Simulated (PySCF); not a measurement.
## PH2O4 (charge −1): NMR shielding calculation

System: PH2O4 (dihydrogen phosphate), charge −1, SMILES O=P([O-])(O)O.
Method: GIAO KT2/pcSseg-1 NMR shielding, non-relativistic, gas phase (PySCF 2.14.0).

The geometry comes from this level: GFN2-xTB, MD frame at 3900 fs, 220 K. Figures and captions count atoms from 1; the log counts them from 0 in places.

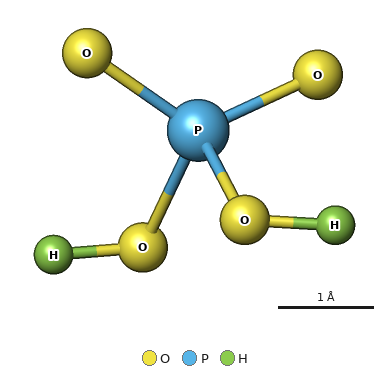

**Figure 1.** The structure as given in the input (ball-and-stick view, seen at a tilt). Bond lengths as drawn: H–O 0.96 Å and O–P 1.49 to 1.70 Å.

Summary

| quantity | value |
| --- | --- |
| outcome | converged |
| total energy | −650.659596 hartree |
| HOMO | −0.52 eV |
| LUMO | 4.89 eV |
| isotropic shielding, O | 186.9 to 208.1 ppm |
| isotropic shielding, P | 331.7 ppm |
| isotropic shielding, H | 30.3 to 30.5 ppm |
| hardware | 1 CPU thread, shared host |
| wall time | 6.5 s |
| peak memory | 0.39 GiB |

Input
```
{"job": {"kind": "nmr", "xc": "KT2", "basis": "pcSseg-1", "pop": false}, "charge": -1, "multiplicity": 1}
O     -0.822288     3.968540    -0.559144
P     -0.547904     2.766367     0.269180
O     -0.904400     2.661054     1.709175
O      1.124148     2.526665     0.128233
O     -1.059644     1.354233    -0.472533
H      1.388095     3.097039    -0.595954
H     -1.179675     0.705406     0.225275
```

The first line tells a small driver script what to run in PySCF; the rest is the geometry in Å.

Launched with:
```bash
OMP_NUM_THREADS=1 python <driver script> task.json out
```

Log
```
coarse grid: 7208 points
cycle   1  E = -650.0117926811  dE =  1.145e+00  |g| = 1.604e+00  |ddm| = 2.724e+00
cycle   2  E = -648.8110402169  dE =  1.201e+00  |g| = 2.877e+00  |ddm| = 3.182e+00
cycle   3  E = -650.4278954783  dE = -1.617e+00  |g| = 4.990e-01  |ddm| = 2.534e+00
cycle   4  E = -650.4726405134  dE = -4.475e-02  |g| = 1.729e-01  |ddm| = 4.557e-01
cycle   5  E = -650.4774250577  dE = -4.785e-03  |g| = 3.972e-02  |ddm| = 1.077e-01
cycle   6  E = -650.4777334518  dE = -3.084e-04  |g| = 1.090e-02  |ddm| = 4.388e-02
cycle   7  E = -650.4777461216  dE = -1.267e-05  |g| = 8.302e-03  |ddm| = 1.208e-02
cycle   8  E = -650.4777591920  dE = -1.307e-05  |g| = 9.291e-04  |ddm| = 6.116e-03
cycle   9  E = -650.4777593495  dE = -1.575e-07  |g| = 3.863e-04  |ddm| = 8.234e-04
final grid: 67504 points
cycle  10  E = -650.6595255210  dE = -1.471e-04  |g| = 2.187e-02  |ddm| = 3.834e-02
cycle  11  E = -650.6593674434  dE =  1.581e-04  |g| = 3.652e-02  |ddm| = 3.347e-02
cycle  12  E = -650.6595913337  dE = -2.239e-04  |g| = 4.763e-03  |ddm| = 2.452e-02
cycle  13  E = -650.6595947107  dE = -3.377e-06  |g| = 2.326e-03  |ddm| = 4.512e-03
cycle  14  E = -650.6595956619  dE = -9.512e-07  |g| = 1.756e-04  |ddm| = 1.413e-03
cycle  15  E = -650.6595956680  dE = -6.063e-09  |g| = 4.621e-05  |ddm| = 1.912e-04
cycle  16  E = -650.6595956680  dE = -5.582e-11  |g| = 4.329e-05  |ddm| = 5.760e-05
cycle  17  E = -650.6595956684  dE = -3.557e-10  |g| = 4.105e-06  |ddm| = 3.099e-05
```

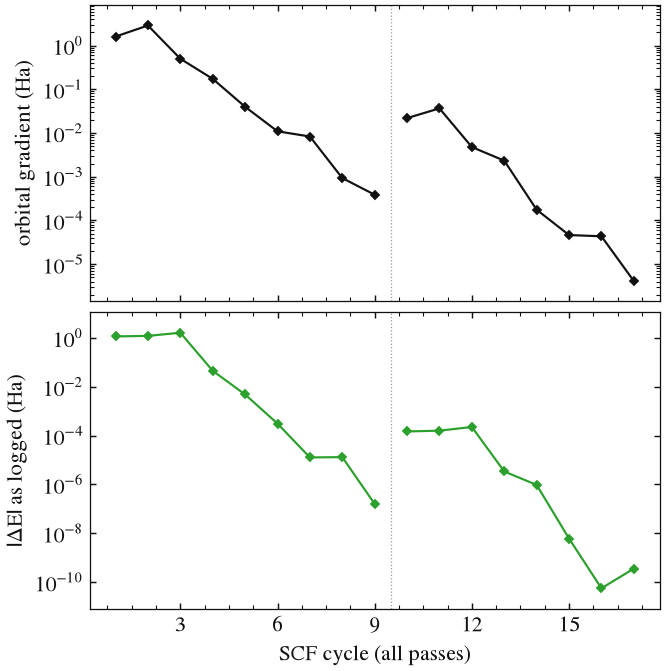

**Figure 2.** Convergence of the self-consistent field: orbital gradient and size of the energy change against the SCF cycle. The dotted line marks the change from a coarse to the final integration grid. The first 9 cycles use a coarse grid, the final grid takes over at cycle 10, and the field converges after 17 cycles in all.

```
converged SCF energy = -650.6595956684

GIAO shielding tensors (ppm)
atom      isotropic    diamagn.    paramagn.     s11        s22        s33       span
  0 O      189.867     398.192    -208.325    135.987    179.190    254.424    118.437
  1 P      331.725     967.880    -636.155    222.257    273.769    499.150    276.893
  2 O      186.881     401.293    -214.412    138.361    173.015    249.267    110.906
  3 O      206.585     392.034    -185.450    137.517    178.986    303.252    165.735
  4 O      208.080     399.611    -191.532    145.159    180.194    298.886    153.727
  5 H       30.507      32.494      -1.986     23.789     28.085     39.648     15.859
  6 H       30.318      37.683      -7.365     23.913     27.317     39.724     15.811
```

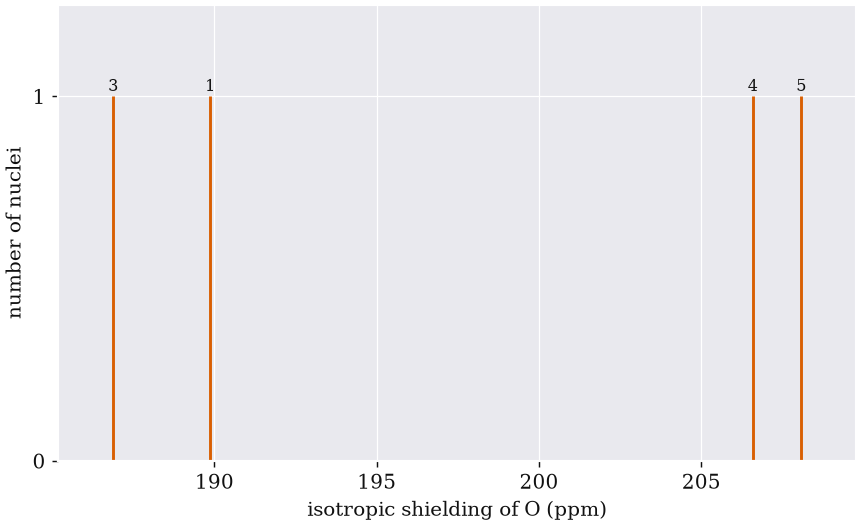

**Figure 3.** Isotropic shieldings of the oxygen nuclei in this fixed geometry, labelled by atom number; shielding grows to the right, so chemical shift grows to the left. The least shielded is O3 (186.9 ppm), the most shielded O5 (208.1 ppm).

Hardware used: one thread of Arm Neoverse V2. The machine was shared with other jobs.
